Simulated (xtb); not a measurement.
## Run report: SiN2H3Cl2, single-point calculation

- system: SiN2H3Cl2, multiplicity 2, SMILES [NH][Si](N)(Cl)Cl
- method: GFN2-xTB (xtb 6.7.1)

The geometry was optimised with GFN2-xTB.

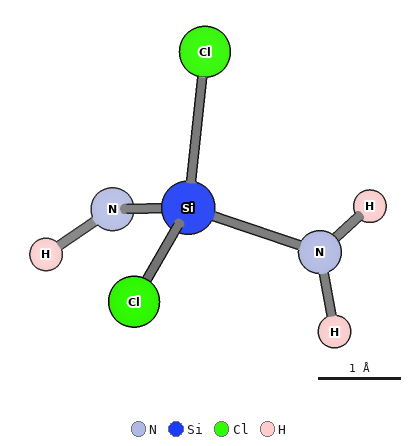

**Figure 1.** The input geometry (ball-and-stick view, seen at a tilt). Bond lengths as drawn: Cl–Si 2.02 to 2.03 Å, H–N 1.01 Å and N–Si 1.68 to 1.74 Å.

The input (mol.json)
```
{"schema_name": "qcschema_molecule", "schema_version": 2, "symbols": ["N", "Si", "N", "Cl", "Cl", "H", "H", "H"], "geometry": [-0.65590504, 2.40605977, 1.91256913, -0.1640509, 0.62766497, -0.66690136, 0.27176907, -2.54340318, 0.05725681, -3.35236848, 0.70418943, -2.75984296, 2.90558431, 1.55761432, -2.77570154, 0.45363254, 3.80646966, 2.55974931, -1.19597932, -3.54582919, 0.73543416, 1.9113616, -3.12067294, 0.8321768], "molecular_charge": 0, "molecular_multiplicity": 2}
```

Hardware: 1 thread of Arm Neoverse V1, 24 GiB of memory available, shared host.

Launch command:
```bash
xtb mol.json --scc --gfn 2 -v > run.log
```

What the program printed
```
* xtb version 6.7.1
########################################################################
[ERROR] Program stopped due to fatal error
-2- reading geometry input 'mol.json' failed
-1- JSON support not enabled
########################################################################
```

Standard error
```
ERROR STOP
Error termination. Backtrace:
abnormal termination of xtb
```

Outcome

```json
{"quantity": "outcome", "value": "refused by the program"}
```

What went wrong

The program refused the input.

Timing: the xtb run behind this (8 atoms in its input) lasted 0.02 s of wall time on one thread of Arm Neoverse V1. The machine was shared with other jobs.
